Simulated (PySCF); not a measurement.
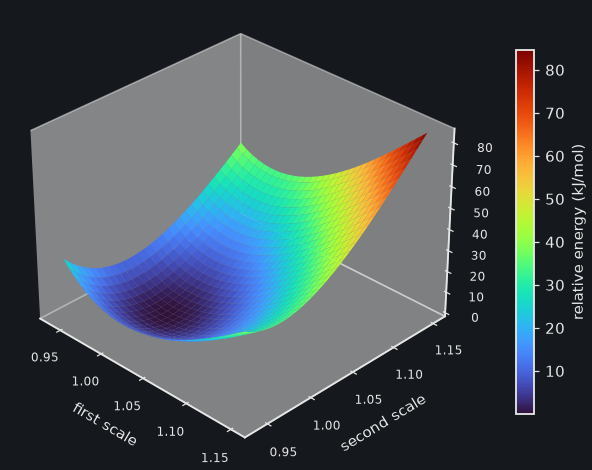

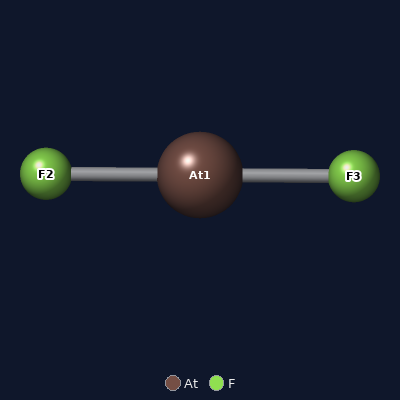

Energy landscape of AtF₂⁻, singlet, rigid, from a minimum of the shape that electron-pair counting expects: bond 1-2 scaled first, bond 1-3 second (atom 1 is the central atom; scales multiply the bond lengths of the minimum). PBE0/def2-TZVPD (ECP), PySCF 2.14.0, restricted determinant, no spin-orbit coupling; energies count from the minimum, which needn't lie on the grid. The map is drawn from 6 × 6 computed points, interpolated.

Q: Which computed point is the lowest, and which the highest?

A: Lowest at 1.00 and 1.00 (0 kJ/mol), highest at 1.15 and 1.15 (85 kJ/mol).

Q: Give the energies on the grid.

A: In kJ/mol; across: first scale, down: second scale.
```csv
,0.94,0.97,1.00,1.04,1.09,1.15
0.94,27,16,12,13,22,40
0.97,16,6,3,5,16,35
1.00,12,3,0,4,15,36
1.04,13,5,4,9,22,43
1.09,22,16,15,22,37,60
1.15,40,35,36,43,60,85
```

Known limits of this run: spin-orbit coupling is left out, and with At it can shift these values.

Cost: one of the runs behind this, made with PySCF (3 atoms in its input), took 64 s of wall time on 4 threads (processor not recorded).
